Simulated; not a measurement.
# KH: the cost of one run

Program: an electronic-structure code. Level of theory: DFT PBE, scalar-relativistic, plane waves, PAW. These are calculated values, not measurements.

## 1. The starting structure

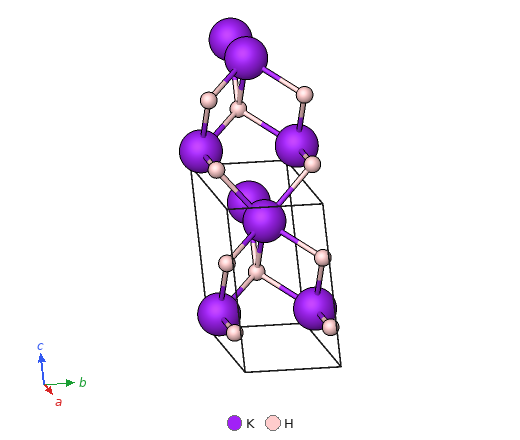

The starting structure, seen slightly off an axis (potassium purple, hydrogen pink). 1×1×2 cells are drawn. Atoms on the faces are drawn again on the opposite ones.

Coordinates:

```xyz
6
Lattice="5.7485 0.0000 0.0000 0.0000 3.3398 0.0000 -2.8742 0.0000 4.9783" Properties=species:S:1:pos:R:3 pbc="T T T"
K    -1.2248    1.6699    4.0260
K     1.2248    1.6699    4.0260
K     1.6494    0.0000    0.9523
H     0.0000    1.6699    1.9046
H     4.0991    0.0000    0.9523
H     2.8742    0.0000    3.0737
```

Recipe of the guess: 6-connected net, two elements spread over the vertices (Pm, No. 6). Its size is a rough estimate.

## 2. Probe: one point on a coarse mesh

input.yaml reads:

```yaml
crystal:
  lattice:
    - [5.74847687, 0.0, 0.0]
    - [0.0, 3.33980775, 0.0]
    - [-2.87423844, 0.0, 4.978327]
  atoms:
    - { symbol: K, position: [0.19128802, 0.5, 0.80871198] }
    - { symbol: K, position: [0.61742397, 0.5, 0.80871198] }
    - { symbol: K, position: [0.38257603, 0.0, 0.19128802] }
    - { symbol: H, position: [0.19128802, 0.5, 0.38257603] }
    - { symbol: H, position: [0.80871198, 0.0, 0.19128802] }
    - { symbol: H, position: [0.80871198, 0.0, 0.61742397] }
basis:
  ecutwfc: 420
kpoints:
  mp_grid: { grid: [6, 6, 6] }
hamiltonian:
  xc: pbe
scf:
  occupations: { method: gaussian, width: 0.1 }
  lower_state_search: "off"
output:
  forces: true
  stress: true
  eigenvalues: true
```

Command:

```
> dft run input.yaml --threads 1 --pin off --max-ram 2560MiB --backend cpu --events-out ev --progress --plain --runs-dir out
```

What time and memory should one allow on 1 thread of Arm Neoverse V1, shared host?

About 15 s, with a peak of 0.37 GiB.
